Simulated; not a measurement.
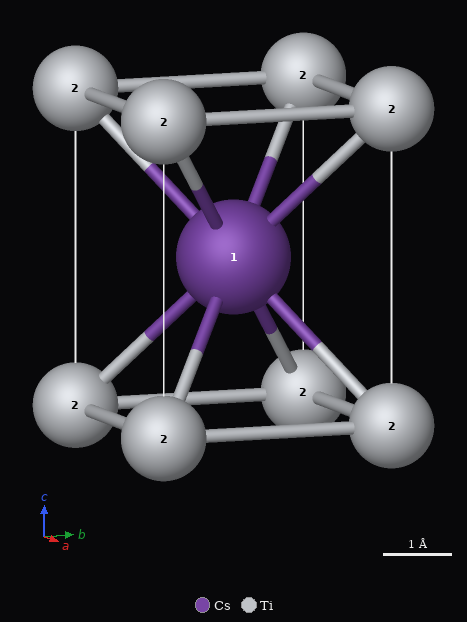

Figure 1. The structure (ball-and-stick view of the cell of the calculation, seen slightly off an axis; atoms are numbered from 1 in the order of the input). Near neighbours in the crystal (not all of them lie inside the picture): Cs has 4 Cs at 3.63 Å and 8 Ti at 3.50 Å; Ti has 8 Cs at 3.50 Å and 4 Ti at 3.63 Å.

**Run report: CsTi, single-point calculation**

- system: CsTi (P4/mmm, 2 atoms in the cell)
- method: DFT r2SCAN, scalar-relativistic, plane waves, PAW, no spin polarisation

The structure was made by swapping elements on the sites of another compound; it need not be a known phase. It belongs to a series of runs on one base structure; here: CuAu (L1_0) type (P4/mmm, No. 123). Figures and captions count atoms from 1; the log counts them from 0 in places.

Input file
```yaml
crystal:
  lattice:
    - [3.6317434275, 0.0, 0.0]
    - [0.0, 3.6317434275, 0.0]
    - [0.0, 0.0, 4.7601779925]
  atoms:
    - { symbol: Cs, position: [0.5, 0.5, 0.5] }
    - { symbol: Ti, position: [0.0, 0.0, 0.0] }
basis:
  ecutwfc: 500
kpoints:
  mp_grid: { grid: [6, 6, 4] }
hamiltonian:
  xc: r2scan
scf:
  occupations: { method: gaussian, width: 0.1 }
  lower_state_search: "off"
output:
  forces: true
  stress: true
  eigenvalues: true
```

Machine: 1 thread of Intel Xeon (Sapphire Rapids), 64 GiB of memory available, shared host.

Launch command:
```bash
dft run input.yaml --threads 1 --pin off --max-ram 2560MiB --backend cpu --events-out ev --progress --plain --runs-dir out
```

Log
```
Engine: dft, x86_64-unknown-linux-gnu
Pseudopotentials: kind: paw
Pseudopotential: Cs, paw, valence charge 9, recommended cutoff 500 eV (meta_gga), Cs.paw
Pseudopotential: Ti, paw, valence charge 12, recommended cutoff 500 eV (meta_gga), Ti.paw
Functional definition: r2SCAN
  parameter k0 = 0.174
  parameter k1 = 0.065
  parameter a1 = 4.9479
  exchange = r2scan_x(k0 = k0, k1 = k1, a1 = a1)
  correlation = r2scan_c
Crystal: 2 atoms, lattice volume = 62.785 Å³
Basis set: ecut = 500 eV, 1609 PW (Γ), exchange–correlation on 108×108×144 points (64 copies of the dense FFT grid, shifted against one another)
Bands: 15, of which v1, the nominal top of the filled ones, is band 11 counted from 1 (10 counted from 0)
Symmetry: 16 space group operations
Space group: P4/mmm (ITA 123), of the structure as read, at distance tolerance 4.0e-5 Å
k-points: 30 of 144
Non-local potential: Cs, projectors of the file, l = 0: 3, l = 1: 2, l = 2: 2, l = 3: 2
Non-local potential: Ti, projectors of the file, l = 0: 3, l = 1: 2, l = 2: 3, l = 3: 1
PAW form: soft (Blöchl's): semilocal exchange-correlation on the pseudo side does not see the compensation charge
PAW frozen core: Cs, regenerated for the run's functional (the file was generated under x = pbe(κ = 0.804, μ = 0.2195149727645171), c = pbe(β = 0.06672455060314922))
PAW frozen core: Ti, regenerated for the run's functional (the file was generated under x = pbe(κ = 0.804, μ = 0.2195149727645171), c = pbe(β = 0.06672455060314922))
PAW one-centre angular grid: Cs, 302 points (default); XC on 160 Gauss nodes
PAW one-centre angular grid: Ti, 590 points (default); XC on 160 Gauss nodes
Initial density: superposition of atomic densities (neutral atoms: chi_scale 0, normalization atom), corrected by the library's trained network
Initial wavefunctions: pseudopotential atomic-orbital guess
Functional: x = r2scan, c = r2scan; τ floored in thin density (d = 2e-4 eV/Å³)
SCF iter   1: F=-8186.159461 eV  HF=-8186.302580 eV  |F-HF|=1.43e-1  |Δ(HF+E_count)|=         —  Δρ=1.68e-2  dr2=2.46e-1  dr2_τ=1.64e-2  ethr=1.77e-3  ⟨swp⟩=5.0  Hψ=2646  notcnv=0
preconditioner: auto → Kerker (q_TF=auto, 2.273 Å⁻¹)  [metal: Δε(μ)=0.055 eV  Ē_g=6.956 eV  σ=0.100 eV  W_gap=0.30  n_scr=14 (ndim 8)  ℏωp=15.5 eV  f_vac=0.000  D(μ)=3.80/eV (n_scr^D=36)]
SCF iter   2: F=-8186.288488 eV  HF=-8186.357545 eV  |F-HF|=6.91e-2  |Δ(HF+E_count)|=   5.50e-2  Δρ=1.20e-2  dr2=1.04e-1  dr2_τ=1.05e-2  ethr=1.17e-3  ⟨swp⟩=2.5  Hψ=1113  notcnv=0  defer=1
SCF iter   3: F=-8186.352609 eV  HF=-8186.351192 eV  |F-HF|=1.42e-3  |Δ(HF+E_count)|=   6.35e-3  Δρ=5.55e-3  dr2=1.53e-2  dr2_τ=5.41e-4  ethr=4.95e-4  ⟨swp⟩=2.0  Hψ=742  notcnv=0  defer=1
SCF iter   4: F=-8186.356899 eV  HF=-8186.356268 eV  |F-HF|=6.31e-4  |Δ(HF+E_count)|=   5.08e-3  Δρ=3.23e-3  dr2=5.23e-3  dr2_τ=1.23e-4  ethr=7.28e-5  ⟨swp⟩=2.0  Hψ=652  notcnv=0  defer=1
SCF iter   5: F=-8186.358839 eV  HF=-8186.358800 eV  |F-HF|=3.95e-5  |Δ(HF+E_count)|=   2.53e-3  Δρ=4.95e-4  dr2=1.84e-4  dr2_τ=5.06e-6  ethr=2.49e-5  ⟨swp⟩=2.9  Hψ=855  notcnv=0  defer=1
SCF iter   6: F=-8186.358891 eV  HF=-8186.358889 eV  |F-HF|=2.20e-6  |Δ(HF+E_count)|=   8.93e-5  Δρ=2.41e-4  dr2=4.90e-5  dr2_τ=1.26e-6  ethr=8.76e-7  ⟨swp⟩=2.1  Hψ=677  notcnv=0  defer=1
SCF iter   7: F=-8186.358909 eV  HF=-8186.358920 eV  |F-HF|=1.09e-5  |Δ(HF+E_count)|=   3.06e-5  Δρ=1.57e-4  dr2=2.05e-5  dr2_τ=7.11e-7  ethr=2.33e-7  ⟨swp⟩=2.4  Hψ=604  notcnv=0  defer=1
SCF iter   8: F=-8186.358922 eV  HF=-8186.358922 eV  |F-HF|=1.10e-7  |Δ(HF+E_count)|=   2.66e-6  Δρ=3.04e-5  dr2=8.04e-7  dr2_τ=3.36e-8  ethr=9.77e-8  ⟨swp⟩=2.0  Hψ=526  notcnv=0  defer=1
SCF iter   9: F=-8186.358922 eV  HF=-8186.358923 eV  |F-HF|=5.63e-7  |Δ(HF+E_count)|=   4.83e-7  Δρ=2.75e-5  dr2=7.80e-7  dr2_τ=2.13e-8  ethr=3.83e-9  ⟨swp⟩=2.3  Hψ=663  notcnv=0  defer=1
SCF iter  10: F=-8186.358923 eV  HF=-8186.358923 eV  |F-HF|=3.03e-9  |Δ(HF+E_count)|=   2.71e-8  Δρ=3.19e-6  dr2=8.36e-9  dr2_τ=3.49e-10  ethr=4.76e-10  ⟨swp⟩=3.1  Hψ=1600  notcnv=0
SCF 1 converged in 10 iterations: F = -8186.358923 eV  dr2 = 8.36e-9
  greatest PAW one-centre occupation: 1.000 electrons in one spin orbital (limit 2), on the Ti atom at site 1 (counted from 0), in its partial waves of l = 1
```

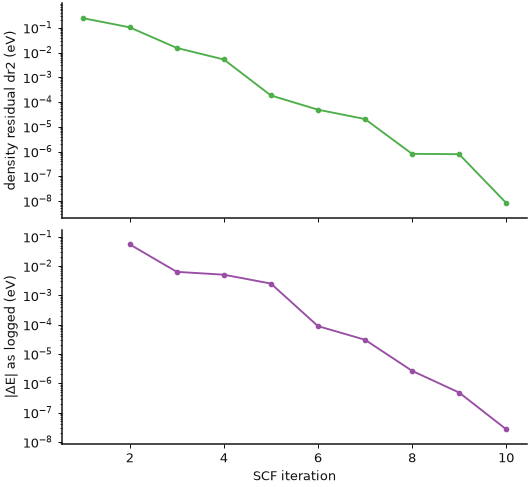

Figure 2. Convergence of the self-consistent field: density residual dr2 and size of the energy change against the SCF iteration. The residual falls at every step.

```
SCF converged after 10 iterations
Free energy (F): -8186.358923 eV
Harris-Foulkes:  -8186.358923 eV  (|F-HF|=3.03e-9)
Internal energy: -8186.335224 eV  (E = F + TS)
E sigma→0 (E₀):  -8186.347073 eV
Entropy (-TS):   -0.023699 eV (-11.849 meV/atom)
Fermi energy:    9.225671 eV
--- Per-component energies (eV) ---
  E_band       = -245.990876
  E_kinetic    = 414.407616
  E_local      = -1288.342161  (includes V_loc(G=0)·N_el)
  E_nonlocal   = 41.154624
  E_hartree    = 520.291302
  E_xc         = -253.442935
  E_vxc        = -267.578118  (∫ρ·V_xc dr)
  E_paw        = -6151.331702  (= ΣΔE_a)
  E_vpaw       = -201.708729  (= ΣTr[D̂ρ^β])
  E_aug_tail   = 0.000089  (compensation charges beyond the density's cutoff)
  E_vtau       = 15.494734  (kinetic-family band-sum trace: ∫τ·v_τ [+ j·A + Jᵃ·Aᵃ] dr)
  E_ewald      = -1468.868479
  E_core_change = -0.203578  (= ΣΔE_core)
  E_smearing   = -0.023699  (= −TS)
  E_closure    = 0.000000  (closes the sum)
  Σ components = -8186.358923   (vs F -8186.358923, Δ=0.00e0)
--- Forces (eV/Å), atoms counted from 1 ---
  atom   1  Cs     0.00000000    -0.00000000    -0.00000000
  atom   2  Ti    -0.00000000     0.00000000     0.00000000
  max |Σ_I F_I| component: 7.27e-30 eV/Å
--- Stress (GPa, compression-positive) ---
       -0.252932       0.000000      -0.000000
        0.000000      -0.252932      -0.000000
       -0.000000      -0.000000       5.000673
  P = ⅓ Tr σ = 1.4983 GPa (14.983 kbar)
--- Band table (eV; the first three rows and the last of 30) ---
  k-point 0: bands = ["-50.5577", "-25.8467", "-25.7163", "-25.7163", "-14.3147", "-0.8290", "0.1912", "0.1912", "5.8972", "8.0523", "8.2999", "10.1394", "10.1394", "10.7693", "12.3989"]
  k-point 1: bands = ["-50.5577", "-25.8478", "-25.7162", "-25.7162", "-14.2995", "-1.1436", "0.1910", "0.1910", "6.8656", "8.4061", "8.4395", "10.2747", "10.2747", "10.7801", "11.6595"]
  k-point 2: bands = ["-50.5577", "-25.8490", "-25.7162", "-25.7162", "-14.2842", "-1.4179", "0.1908", "0.1908", "8.1347", "8.6033", "9.1859", "9.9314", "10.4350", "10.4350", "10.7907"]
  k-point 29: bands = ["-50.5529", "-25.8409", "-25.7518", "-25.7518", "-13.7368", "-1.5709", "-1.5709", "-0.4945", "8.8170", "9.5640", "9.5640", "9.6604", "9.7223", "10.0281", "10.0281"]
```

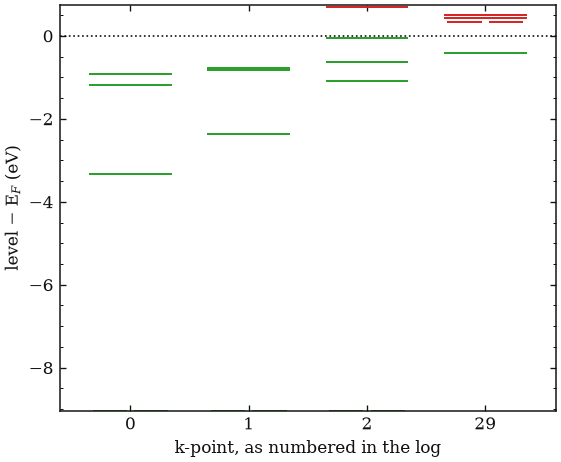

Figure 3. Kohn–Sham levels near the Fermi level (dotted) at the few k-points that the log prints; levels within 0.02 eV of each other stand side by side. The system is metallic on the full mesh.

Key numbers

```csv
quantity,value
outcome,converged
space group (tolerance 0.01 Å),P4/mmm (123)
electrons treated,21
free energy,−8186.3589 eV
Fermi energy,9.226 eV
gap on the k-point mesh,none (metallic)
pressure,1.50 GPa
largest force (length of the vector),under 0.001 eV/Å
wall time,4.7 s
peak memory,0.5 GiB
```
